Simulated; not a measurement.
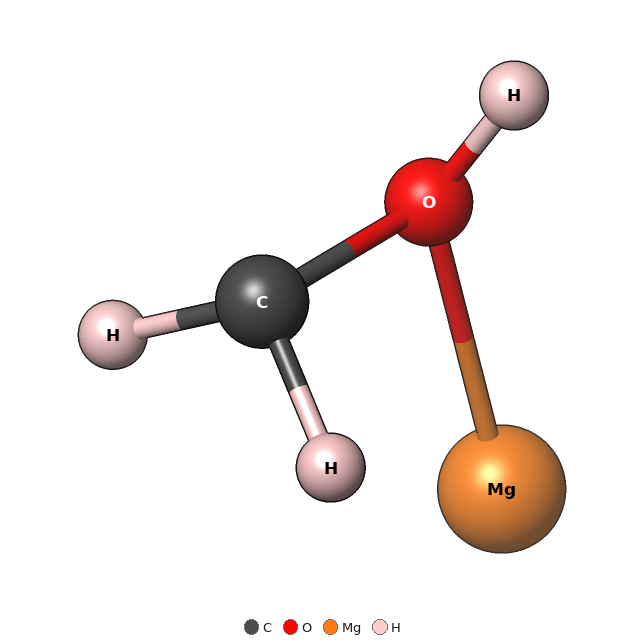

The picture comes from a calculation with the program.

Ball-and-stick drawing of a structure.

Charge −1, singlet.

Describe the molecule.

It has 6 atoms: 1 carbon, 3 hydrogen, 1 magnesium and 1 oxygen (CH₃MgO⁻). The point group is C1. Coordination: 1 C trigonal pyramidal; 1 O trigonal pyramidal.

Timing: the PBE0-D4/def2-TZVPD run behind this (6 atoms in its input) needed 16 s of wall time on 2 threads of Arm Neoverse V2. The host was shared, and the program was a development build.
